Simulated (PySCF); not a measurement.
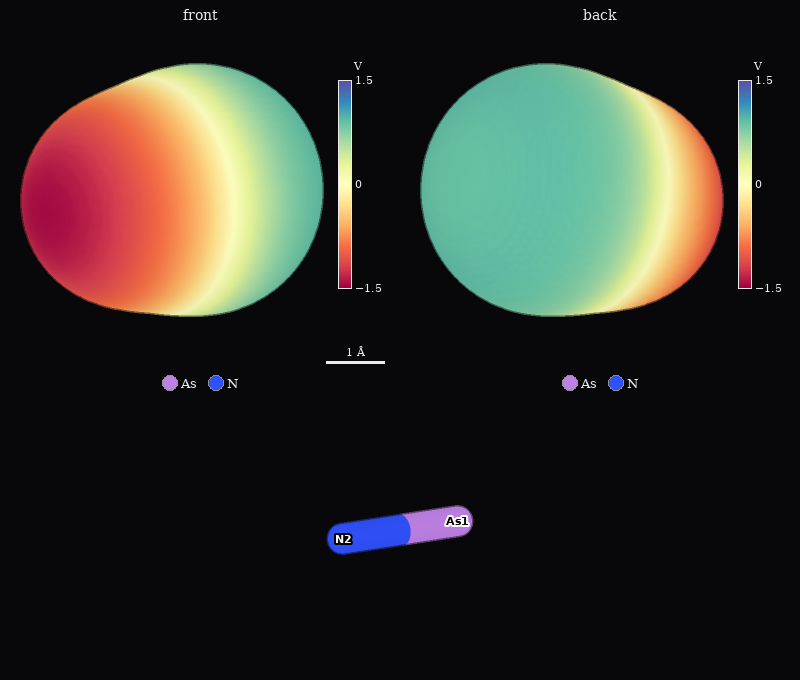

Figure 1: AsN. The electrostatic potential painted on the density surface at 0.001 e/bohr³, seen from the front and from behind; red is negative and blue positive. The bare structure is drawn below in the same view.

The calculation used PBE0/6-31G(d,p), non-relativistic, at a bond length of 1.609 Å (PySCF 2.14.0).

| atom | x (Å) | y (Å) | z (Å) |
| --- | --- | --- | --- |
| As | 0.0000 | 0.0000 | -0.2534 |
| N | 0.0000 | 0.0000 | 1.3556 |

Question: Describe the electrostatic potential map.

Answer: The most negative region (about −1.4 V, or −32 kcal/mol for a unit charge) lies over N2, the most positive (about +0.9 V, or +21 kcal/mol for a unit charge) over As1. N2 is a likely acceptor of a hydrogen bond.
